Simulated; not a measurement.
# HgH2 (model cell, started as CdI2 type): a soft mode frozen in, part 2 of 4

Wanted: the energy along a soft mode of HgH2 (model cell, started as CdI2 type) and the structure at the end.

DFT PBE, scalar-relativistic, plane waves, PAW.

So far, highest frequency on the path or at a solved wavevector (cm⁻¹): step 2 (the dispersion) 904. Also lowest frequency on the path (cm⁻¹): step 2 -907.

The structure was built from a prototype and need not be the compound's stable phase.

## (4) The mode frozen in, largest atomic shift 0.6 Å

The atoms are moved along the unstable eigenvector, the largest shift by 0.6 Å, with the cell fixed.

File input.yaml:

```yaml
crystal:
  lattice:
    - [3.2683265306, 0.0, 0.0]
    - [-1.6341632653, 2.8304538034, 0.0]
    - [0.0, 0.0, 10.8115308121]
  atoms:
    - { symbol: Hg, position: [0.0, 0.0, 0.0] }
    - { symbol: Hg, position: [0.0, 0.0, 0.5] }
    - { symbol: H, position: [0.3333333333, 0.4830864783, 0.0868011573] }
    - { symbol: H, position: [0.3333333333, 0.850246855, 0.5868011573] }
    - { symbol: H, position: [0.6666666667, 0.149753145, 0.4131988427] }
    - { symbol: H, position: [0.6666666667, 0.5169135217, 0.9131988427] }
kpoints:
  mp_grid: { grid: [12, 12, 4] }
hamiltonian:
  xc: pbe
scf:
  occupations: { method: methfessel_paxton, width: 0.15 }
output:
  forces: true
  stress: true
  eigenvalues: true
```

On the command line:

```console
$ dft run input.yaml --threads 4 --pin off --max-ram 7168MiB --backend cpu --events-out ev --progress --plain --runs-dir out
```

Numbers of over 12 decimals in the logs are rounded to 6 here.

The program printed:

```text
[...]
Crystal: 6 atoms, lattice volume = 100.016 Å³
Basis set: ecut = 420 eV, 1981 PW (Γ), exchange–correlation on 48×48×150 points (8 copies of the dense FFT grid, shifted against one another)
Bands: 28, of which v1, the nominal top of the filled ones, is band 22 counted from 1 (21 counted from 0)
Symmetry: 4 space group operations
[...]
k-points: 164 of 576
[...]
k-point 0: bands = [... 18 lower, -1.0958, -1.0345, 1.5173, 2.0175, 9.3996, 10.6281, 13.3254, 13.4243, ... 1 higher]
  k-point 1: bands = [... 18 lower, -1.0897, -1.0467, 1.5884, 1.9413, 9.5683, 10.4341, 13.3423, 13.4142, ... 1 higher]
  k-point 2: bands = [... 18 lower, -1.0713, -1.0713, 1.7625, 1.7625, 9.9887, 9.9887, 13.3814, 13.3814, ... 1 higher]
  k-point 163: bands = [... 18 lower, 0.4958, 0.4958, 2.8972, 2.8972, 8.5325, 8.5325, 8.9283, 8.9283, ... 1 higher]
[key lines of the parts left out:]
SCF converged after 7 iterations
Free energy (F): -27687.121027 eV
Fermi energy:    5.571029 eV
P = ⅓ Tr σ = 6.6640 GPa (66.640 kbar)
```

It took 2.9 s on 4 threads of Intel Xeon Platinum 8488C (Sapphire Rapids), shared host; peak memory 0.67 GiB; 11 s of CPU time.

This step gave:

```
pressure                         : 6.664 GPa
gap on the k-mesh                : 1.637 eV
energy from the undistorted cell : -141.1 meV/atom
```

The energy, extrapolated to zero smearing, is -141.12 meV/atom against the undistorted cell.

The run ends at a pressure of 6.66 GPa, with forces up to 0.99 eV/Å.

## (5) Energy along the mode, all amplitudes (two of the runs are shown above)

An imaginary frequency means negative curvature, so the energy should fall and then rise again as anharmonic terms take over.

This step gave:

* depth at the lowest point sampled: 141.1 meV/atom
* largest atomic shift at that point: 0.6 Å

Table of energy from the parent by largest atomic shift:

```
largest atomic shift (Å)  energy from the parent (meV/atom)
                   0.000                                  0
                   0.040                             -0.803
                   0.080                              -2.36
                   0.140                              -6.12
                   0.220                              -17.5
                   0.320                              -42.4
                   0.450                              -96.3
                   0.600                               -141
```

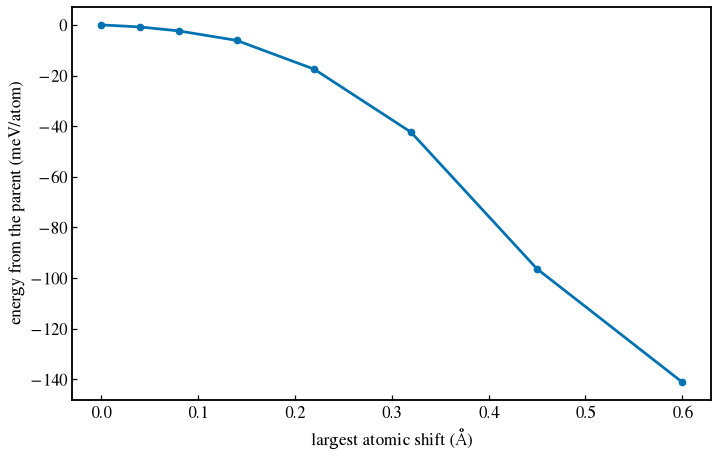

Energy from the parent against largest atomic shift.

Displacement at unit largest shift by atom:

```
atom   x (Å)   y (Å)  z (Å)   size
 Hg1   0.000   0.000  0.000  0.000
 Hg2   0.000   0.000  0.000  0.000
  H3   0.500  -0.866  0.000  1.000
  H4  -0.500   0.866  0.000  1.000
  H5   0.500  -0.866  0.000  1.000
  H6  -0.500   0.866  0.000  1.000
```

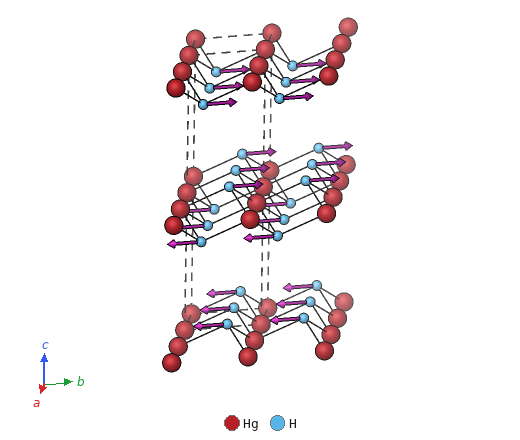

Displacement at unit largest shift as arrows, the longest 1.000 Å. Bonds to atoms that aren't drawn are left out. 3×2×1 cells are drawn. Some periodic images of atoms are drawn too.

The lowest of the steps tried is the last one, at 0.6 Å, 141 meV/atom below the parent; the bottom of the well need not coincide with a step.

## (6) Relaxation from the frozen mode

Starting from the lowest point found, all atoms and the cell are let go, so that strain and other modes of the same symmetry can join in.

Edit input.yaml of step 4 so:

```diff
@@ -22 +22,6 @@
   eigenvalues: true
+relax:
+  adjacent_minimum: "off"
+  f_tol: 0.002
+  max_steps: 120
+  cell: { stress_tol: 0.03 }
```

The program printed:

```text
[...]
Crystal: 6 atoms, lattice volume = 100.016 Å³
Basis set: ecut = 420 eV, 1981 PW (Γ), exchange–correlation on 48×48×150 points (8 copies of the dense FFT grid, shifted against one another)
Bands: 28, of which v1, the nominal top of the filled ones, is band 22 counted from 1 (21 counted from 0)
Symmetry: 4 space group operations
[...]
k-points: 164 of 576
[...]
SCF iter   1: F=—  HF=-27687.119896 eV  |F-HF|=—  |Δ(HF+E_count)|=         —  Δρ=4.44e-3  dr2=1.56e-2  ethr=1.77e-3  ⟨swp⟩=5.7  Hψ=18875  notcnv=0
[...]
SCF iter   7: F=-27687.121027 eV  HF=-27687.121027 eV  |F-HF|=1.13e-8  |Δ(HF+E_count)|=   3.35e-7  S|Δr|=    0.00e0  Δρ=3.04e-6  dr2=8.24e-9  ethr=2.27e-10  ⟨swp⟩=9.9  Hψ=20950  notcnv=0
SCF 1 converged in 7 iterations: F = -27687.121027 eV  dr2 = 8.24e-9
[...]
relax step   1: F+E_penalty+E_count = -27687.12102663 eV  Δ(F+E_penalty+E_count) = +0.000e0 eV  max|allowed force component| = 7.270e-1 eV/Å  Δτ_max = 0.0000 Å  P = +6.664 GPa  Ω = 100.016 Å³  (7 SCF iters, dr2 threshold 1.00e-7 eV, accepted)
Crystal: 6 atoms, lattice volume = 108.231 Å³
Basis set: ecut = 420 eV, 2125 PW (Γ), exchange–correlation on 48×48×150 points (8 copies of the dense FFT grid, shifted against one another)
[...]
SCF iter   6: F=-27687.891826 eV  HF=-27687.891826 eV  |F-HF|=9.77e-8  |Δ(HF+E_count)|=   1.27e-6  S|Δr|=    0.00e0  Δρ=5.71e-6  dr2=3.86e-8  ethr=1.36e-9  ⟨swp⟩=6.3  Hψ=19523  notcnv=0
SCF 2 converged in 6 iterations: F = -27687.891826 eV  dr2 = 3.86e-8
relax step   2: F+E_penalty+E_count = -27687.89182597 eV  Δ(F+E_penalty+E_count) = -7.708e-1 eV  max|allowed force component| = 5.514e-1 eV/Å  Δτ_max = 0.1406 Å  P = +2.739 GPa  Ω = 108.231 Å³  energy of the carried Pulay correction = -5.092e-3 eV  (6 SCF iters, dr2 threshold 6.00e-7 eV, accepted)
Crystal: 6 atoms, lattice volume = 118.987 Å³
Basis set: ecut = 420 eV, 2307 PW (Γ), exchange–correlation on 48×48×150 points (8 copies of the dense FFT grid, shifted against one another)
[...]
SCF iter   6: F=-27688.292878 eV  HF=-27688.292878 eV  |F-HF|=1.97e-7  |Δ(HF+E_count)|=   4.02e-7  S|Δr|=    0.00e0  Δρ=1.26e-5  dr2=2.82e-7  ethr=1.36e-9  ⟨swp⟩=3.8  Hψ=19534  notcnv=0
SCF 3 converged in 6 iterations: F = -27688.292878 eV  dr2 = 2.82e-7
relax step   3: F+E_penalty+E_count = -27688.29287840 eV  Δ(F+E_penalty+E_count) = -4.011e-1 eV  max|allowed force component| = 4.138e-1 eV/Å  Δτ_max = 0.1474 Å  P = +0.199 GPa  Ω = 118.987 Å³  energy of the carried Pulay correction = -1.119e-2 eV  (6 SCF iters, dr2 threshold 6.00e-7 eV, accepted)
[... from here on, the SCF cycles and remarks between the steps are left out ...]
relax step   4: F+E_penalty+E_count = -27688.41035894 eV  Δ(F+E_penalty+E_count) = -1.175e-1 eV  max|allowed force component| = 4.039e-1 eV/Å  Δτ_max = 0.1471 Å  P = +1.384 GPa  Ω = 129.436 Å³  energy of the carried Pulay correction = -1.656e-2 eV  (6 SCF iters, dr2 threshold 6.00e-7 eV, accepted)
relax step   5: F+E_penalty+E_count = -27688.45017579 eV  Δ(F+E_penalty+E_count) = -3.982e-2 eV  max|allowed force component| = 5.225e-2 eV/Å  Δτ_max = 0.0432 Å  P = +0.099 GPa  Ω = 129.049 Å³  energy of the carried Pulay correction = -1.637e-2 eV  (5 SCF iters, dr2 threshold 6.00e-7 eV, accepted)
relax step   6: F+E_penalty+E_count = -27688.46188514 eV  Δ(F+E_penalty+E_count) = -1.171e-2 eV  max|allowed force component| = 3.039e-2 eV/Å  Δτ_max = 0.0695 Å  P = +0.043 GPa  Ω = 128.994 Å³  energy of the carried Pulay correction = -1.635e-2 eV  (6 SCF iters, dr2 threshold 1.71e-7 eV, accepted)
relax step   7: F+E_penalty+E_count = -27688.46513697 eV  Δ(F+E_penalty+E_count) = -3.252e-3 eV  max|allowed force component| = 4.195e-3 eV/Å  Δτ_max = 0.0481 Å  P = -0.054 GPa  Ω = 129.303 Å³  energy of the carried Pulay correction = -1.650e-2 eV  (6 SCF iters, dr2 threshold 5.77e-8 eV, accepted)
relax step   8: F+E_penalty+E_count = -27688.46707611 eV  Δ(F+E_penalty+E_count) = -1.939e-3 eV  max|allowed force component| = 1.227e-2 eV/Å  Δτ_max = 0.0308 Å  P = +0.086 GPa  Ω = 127.965 Å³  energy of the carried Pulay correction = -1.584e-2 eV  (6 SCF iters, dr2 threshold 6.16e-8 eV, accepted)
relax step   9: F+E_penalty+E_count = -27688.46867981 eV  Δ(F+E_penalty+E_count) = -1.604e-3 eV  max|allowed force component| = 3.103e-3 eV/Å  Δτ_max = 0.0326 Å  P = -0.015 GPa  Ω = 127.598 Å³  energy of the carried Pulay correction = -1.565e-2 eV  (6 SCF iters, dr2 threshold 7.84e-8 eV, accepted)
relax step  10: F+E_penalty+E_count = -27688.46893658 eV  Δ(F+E_penalty+E_count) = -2.568e-4 eV  max|allowed force component| = 9.797e-4 eV/Å  Δτ_max = 0.0105 Å  P = -0.001 GPa  Ω = 127.411 Å³  energy of the carried Pulay correction = -1.556e-2 eV  (7 SCF iters, dr2 threshold 6.02e-10 eV, accepted)
relax step  11: F+E_penalty+E_count = -27688.46905604 eV  Δ(F+E_penalty+E_count) = -1.195e-4 eV  max|allowed force component| = 2.774e-4 eV/Å  Δτ_max = 0.0083 Å  P = +0.003 GPa  Ω = 127.257 Å³  energy of the carried Pulay correction = -1.548e-2 eV  (8 SCF iters, accepted)
relax step  12: F+E_penalty+E_count = -27688.50614404 eV  Δ(F+E_penalty+E_count) = -3.709e-2 eV  max|allowed force component| = 4.114e-3 eV/Å  Δτ_max = 0.0000 Å  P = +0.342 GPa  Ω = 127.257 Å³  stress off target by 5.07e-1 GPa  SCF on the basis re-selected at this cell (its energy is not comparable with the rows above)  (8 SCF iters)
relax step  13: F+E_penalty+E_count = -27688.51326498 eV  Δ(F+E_penalty+E_count) = -7.121e-3 eV  max|allowed force component| = 3.542e-3 eV/Å  Δτ_max = 0.0263 Å  P = +0.274 GPa  Ω = 129.283 Å³  energy of the carried Pulay correction = -1.074e-3 eV  (5 SCF iters, dr2 threshold 6.00e-7 eV, accepted)
relax step  14: F+E_penalty+E_count = -27688.51934397 eV  Δ(F+E_penalty+E_count) = -6.079e-3 eV  max|allowed force component| = 1.702e-2 eV/Å  Δτ_max = 0.0791 Å  P = +0.046 GPa  Ω = 134.552 Å³  energy of the carried Pulay correction = -4.119e-3 eV  (6 SCF iters, dr2 threshold 3.31e-7 eV, accepted)
relax step  15: F+E_penalty+E_count = -27688.51875881 eV  Δ(F+E_penalty+E_count) = +5.852e-4 eV  max|allowed force component| = 8.832e-3 eV/Å  Δτ_max = 0.0417 Å  P = +0.056 GPa  Ω = 138.071 Å³  energy of the carried Pulay correction = -6.381e-3 eV  (6 SCF iters, dr2 threshold 6.93e-8 eV, accepted)
relax step  16: F+E_penalty+E_count = -27688.51870386 eV  Δ(F+E_penalty+E_count) = +5.496e-5 eV  max|allowed force component| = 2.990e-3 eV/Å  Δτ_max = 0.0152 Å  P = +0.027 GPa  Ω = 138.742 Å³  energy of the carried Pulay correction = -6.823e-3 eV  (6 SCF iters, dr2 threshold 3.72e-8 eV, accepted)
relax step  17: F+E_penalty+E_count = -27688.51815071 eV  Δ(F+E_penalty+E_count) = +5.532e-4 eV  max|allowed force component| = 3.507e-3 eV/Å  Δτ_max = 0.0439 Å  P = +0.020 GPa  Ω = 141.206 Å³  energy of the carried Pulay correction = -8.499e-3 eV  (7 SCF iters, dr2 threshold 1.49e-8 eV, accepted)
relax step  18: F+E_penalty+E_count = -27688.51573066 eV  Δ(F+E_penalty+E_count) = +2.420e-3 eV  max|allowed force component| = 2.981e-2 eV/Å  Δτ_max = 0.0600 Å  P = +0.111 GPa  Ω = 146.071 Å³  energy of the carried Pulay correction = -1.211e-2 eV  (7 SCF iters, dr2 threshold 9.37e-9 eV, accepted)
relax step  19: F+E_penalty+E_count = -27688.51424599 eV  Δ(F+E_penalty+E_count) = +1.485e-3 eV  max|allowed force component| = 8.836e-3 eV/Å  Δτ_max = 0.0204 Å  P = -0.028 GPa  Ω = 148.500 Å³  energy of the carried Pulay correction = -1.408e-2 eV  (6 SCF iters, dr2 threshold 1.53e-7 eV, accepted)
relax step  20: F+E_penalty+E_count = -27688.51438293 eV  Δ(F+E_penalty+E_count) = -1.369e-4 eV  max|allowed force component| = 4.934e-3 eV/Å  Δτ_max = 0.0112 Å  P = +0.019 GPa  Ω = 148.496 Å³  energy of the carried Pulay correction = -1.406e-2 eV  (6 SCF iters, dr2 threshold 1.03e-8 eV, accepted)
relax step  21: F+E_penalty+E_count = -27688.51518291 eV  Δ(F+E_penalty+E_count) = -8.000e-4 eV  max|allowed force component| = 1.209e-3 eV/Å  Δτ_max = 0.0078 Å  P = +0.009 GPa  Ω = 147.598 Å³  energy of the carried Pulay correction = -1.332e-2 eV  (6 SCF iters, dr2 threshold 6.43e-9 eV, accepted)
relax step  22: F+E_penalty+E_count = -27688.51487015 eV  Δ(F+E_penalty+E_count) = +3.128e-4 eV  max|allowed force component| = 7.397e-4 eV/Å  Δτ_max = 0.0071 Å  P = +0.011 GPa  Ω = 148.085 Å³  energy of the carried Pulay correction = -1.371e-2 eV  (8 SCF iters, accepted)
relax step  23: F+E_penalty+E_count = -27688.51337993 eV  Δ(F+E_penalty+E_count) = +1.490e-3 eV  max|allowed force component| = 1.139e-3 eV/Å  Δτ_max = 0.0248 Å  P = +0.004 GPa  Ω = 150.065 Å³  energy of the carried Pulay correction = -1.537e-2 eV  (8 SCF iters, accepted)
relax step  24: F+E_penalty+E_count = -27688.52786639 eV  Δ(F+E_penalty+E_count) = -1.449e-2 eV  max|allowed force component| = 2.306e-3 eV/Å  Δτ_max = 0.0000 Å  P = -0.003 GPa  Ω = 150.065 Å³  stress off target by 3.16e-2 GPa  SCF on the basis re-selected at this cell (its energy is not comparable with the rows above)  (9 SCF iters)
relax step  25: F+E_penalty+E_count = -27688.52836542 eV  Δ(F+E_penalty+E_count) = -4.990e-4 eV  max|allowed force component| = 9.471e-4 eV/Å  Δτ_max = 0.0154 Å  P = -0.002 GPa  Ω = 149.474 Å³  energy of the carried Pulay correction = +2.368e-4 eV  (6 SCF iters, dr2 threshold 2.50e-9 eV, accepted)
[...]
SCF iter   6: F=-27688.528159 eV  HF=-27688.528159 eV  |F-HF|=1.46e-11  |Δ(HF+E_count)|=  8.73e-11  S|Δr|=    0.00e0  Δρ=4.08e-8  dr2=4.37e-12  ethr=1.00e-12  ⟨swp⟩=6.5  Hψ=19746  notcnv=0
SCF 26 converged in 6 iterations: F = -27688.528159 eV  dr2 = 4.37e-12
relax step  26: F+E_penalty+E_count = -27688.52815950 eV  Δ(F+E_penalty+E_count) = +2.059e-4 eV  max|allowed force component| = 9.548e-4 eV/Å  Δτ_max = 0.0000 Å  P = -0.001 GPa  Ω = 149.474 Å³  stress off target by 1.86e-2 GPa  SCF on the basis re-selected at this cell (its energy is not comparable with the rows above)  (6 SCF iters)
basis re-selected at this cell: Δ(F+E_penalty+E_count) = +2.059e-4 eV, ΔP = +0.000 GPa vs the last step (what re-selecting the basis moved, of the pressure what is left beyond the Pulay correction that the steps carried, after the strain that the cell walked since its last selection, with what the two solves' SCF thresholds leave and, on support functions, any second-order correction that the steps lacked; it is no m [...]
SCF converged after 6 iterations
[...]
Free energy (F): -27688.528159 eV
[...]
Internal energy: -27688.528159 eV  (E = F + TS)
E sigma→0 (E₀):  -27688.528159 eV
Fermi energy:    1.621982 eV
[...]
--- Forces (eV/Å), atoms counted from 1 ---
  atom   1  Hg    -0.00000000    -0.00000000     0.00000000
  atom   2  Hg    -0.00000000     0.00000000     0.00000000
  atom   3  H     -0.00002193    -0.00020073    -0.00095481
  atom   4  H     -0.00018480     0.00008137    -0.00095481
  atom   5  H      0.00018480    -0.00008137     0.00095481
  atom   6  H      0.00002193     0.00020073     0.00095481
  max |Σ_I F_I| component: 2.17e-19 eV/Å
--- Stress (GPa, compression-positive) ---
        0.009195       0.013142      -0.005792
        0.013142      -0.005980      -0.003344
       -0.005792      -0.003344      -0.006545
  P = ⅓ Tr σ = -0.0011 GPa (-0.011 kbar)
--- Band table (eV; the first three rows and the last of 164) ---
  k-point 0: bands = [... 18 lower, -3.6132, -3.5196, -1.1063, -0.6299, 5.6744, 6.7609, 8.0661, 8.0868, ... 2 higher]
  k-point 1: bands = [... 18 lower, -3.6009, -3.5349, -1.0390, -0.7029, 5.8264, 6.5920, 8.0758, 8.0934, ... 2 higher]
  k-point 2: bands = [... 18 lower, -3.5695, -3.5695, -0.8738, -0.8738, 6.2011, 6.2011, 8.0922, 8.0922, ... 2 higher]
  k-point 163: bands = [... 18 lower, -1.9170, -1.9170, -0.7682, -0.7682, 3.5056, 3.5056, 6.3546, 6.3546, ... 2 higher]
--- Relaxed structure (23 steps of the walk, 23 accepted, 3 SCFs on fresh bases) ---
  F+E_penalty+E_count = -27688.52815950 eV   max|allowed force component| = 9.548e-4 eV/Å   (the final SCF, on the basis selected at the relaxed cell)
  cell:  # Å, volume = 149.4735 Å³
    - [3.946776, 0.103720, -0.015237]
    - [-1.883564, 3.262428, -3.9898639947466563e-17]
    - [-0.050403, -0.029100, 11.435384]
  atoms:
    - { symbol: Hg, position: [4.956552895940057e-19, 0, 0] }
    - { symbol: Hg, position: [0.0, 8.673617379884035e-19, 0.5] }
    - { symbol: H, position: [0.180500, 0.329900, 0.109256] }
    - { symbol: H, position: [0.180500, 0.850599, 0.609256] }
    - { symbol: H, position: [0.819500, 0.149401, 0.390744] }
    - { symbol: H, position: [0.819500, 0.670100, 0.890744] }
```

Elapsed: 1.7 min, on 4 threads; peak memory 0.88 GiB; 6.7 min of CPU time.

Relaxation path (22 of 26):

```
step  energy less that of the first step (eV)  largest force component (eV/Å)  pressure (GPa)  volume (Å³)
   1                                   0.0000                          0.7270            6.66       100.02
   2                                  -0.7708                          0.5514            2.74       108.23
   3                                  -1.1719                          0.4138            0.20       118.99
   5                                  -1.3291                          0.0522            0.10       129.05
   6                                  -1.3409                          0.0304            0.04       128.99
   7                                  -1.3441                          0.0042           -0.05       129.30
   8                                  -1.3460                          0.0123            0.09       127.97
   9                                  -1.3477                          0.0031           -0.01       127.60
  11                                  -1.3480                          0.0003            0.00       127.26
 12*                                  -1.3851                          0.0041            0.34       127.26
  13                                  -1.3922                          0.0035            0.27       129.28
  14                                  -1.3983                          0.0170            0.05       134.55
  15                                  -1.3977                          0.0088            0.06       138.07
  16                                  -1.3977                          0.0030            0.03       138.74
  18                                  -1.3947                          0.0298            0.11       146.07
  19                                  -1.3932                          0.0088           -0.03       148.50
  20                                  -1.3934                          0.0049            0.02       148.50
  21                                  -1.3942                          0.0012            0.01       147.60
  22                                  -1.3938                          0.0007            0.01       148.08
 24*                                  -1.4068                          0.0023            0.00       150.06
  25                                  -1.4073                          0.0009            0.00       149.47
 26*                                  -1.4071                          0.0010            0.00       149.47
```

Relaxation steps marked * repeat the geometry before them on a plane-wave basis chosen anew for their cell, so energy and pressure can jump there. Other such steps can lie between the rows shown.

The run keeps the 4 symmetry operations that it works with, so distortions that break them were not tested.

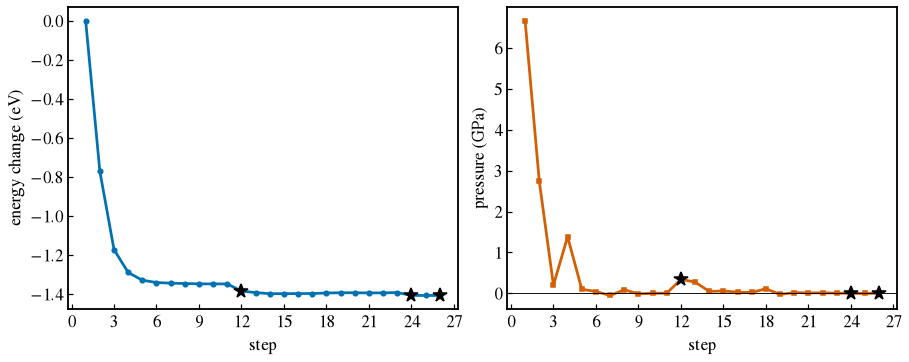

Energy and pressure along the relaxation. Stars mark steps on a basis chosen anew.

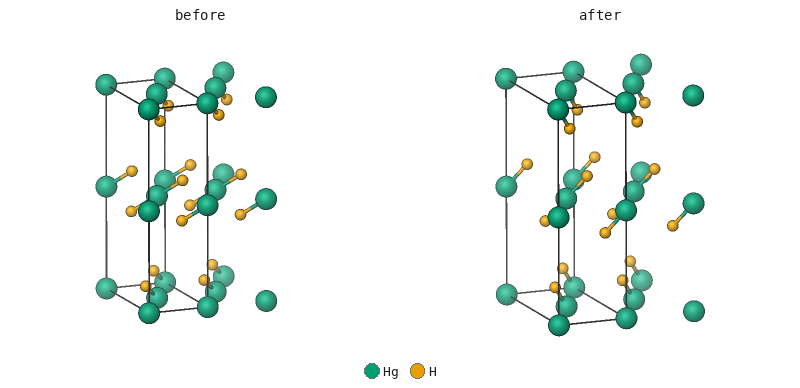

The structure before and after the relaxation, drawn at the same scale. Bonds to atoms that aren't drawn are left out.

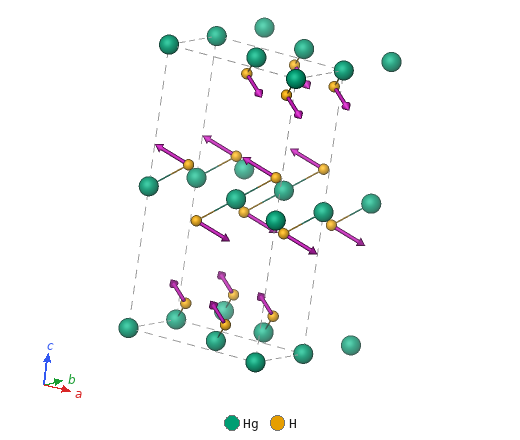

Displacements in the relaxation, exaggerated, measured against the changing cell; the longest in the cell stands for 0.66 Å. Bonds to atoms that aren't drawn are left out. 1×2×1 conventional cells are drawn. Some periodic images of atoms are drawn too.

```
     cell as run  before   after   change
           a (Å)   3.268   3.948  +20.8 %
           b (Å)   3.268   3.767  +15.3 %
           c (Å)  10.812  11.436   +5.8 %
           β (°)   90.00   90.48   +0.5 %
           γ (°)  120.00  118.49   -1.3 %
volume (Å³/atom)   16.67   24.91  +49.4 %
```

The atoms that moved most (Å, as changes of fractional coordinates times the final cell):

```
atom      dx      dy      dz  length
  H6   0.316   0.516  -0.259   0.658
  H4  -0.605  -0.015   0.259   0.658
  H3  -0.316  -0.516   0.259   0.658
  H5   0.605   0.015  -0.259   0.658
```

Final coordinates:

```cif
data_structure
_symmetry_space_group_name_H-M 'P 1'
_symmetry_Int_Tables_number 1
_cell_length_a 3.9482
_cell_length_b 3.7671
_cell_length_c 11.4355
_cell_angle_alpha 90.000
_cell_angle_beta 90.477
_cell_angle_gamma 118.494
_cell_volume 149.47
loop_
_atom_site_label
_atom_site_type_symbol
_atom_site_fract_x
_atom_site_fract_y
_atom_site_fract_z
_atom_site_occupancy
Hg1 Hg 0.00000 0.00000 0.00000 1
Hg2 Hg 0.00000 0.00000 0.50000 1
H3 H 0.18050 0.32990 0.10926 1
H4 H 0.18050 0.85060 0.60926 1
H5 H 0.81950 0.14940 0.39074 1
H6 H 0.81950 0.67010 0.89074 1
```

Numbers from this step:

* pressure: -0.001110 GPa
* gap on the k-mesh: 3.618 eV
* volume per atom: 24.91 Å³

The distorted start has space group C2/c; the relaxation ends in C2/c.

[end of part 2 of 4]

[Logs are printed without paths, hosts, clocks, repeated set-up lines and the standing remarks that a program may print on its own settings, such as how far it seeks lower states.]

[Hosts, paths, dates, database ids (printed as entryN), source tags and the programs' standing remarks are cut or masked in the printed files.]
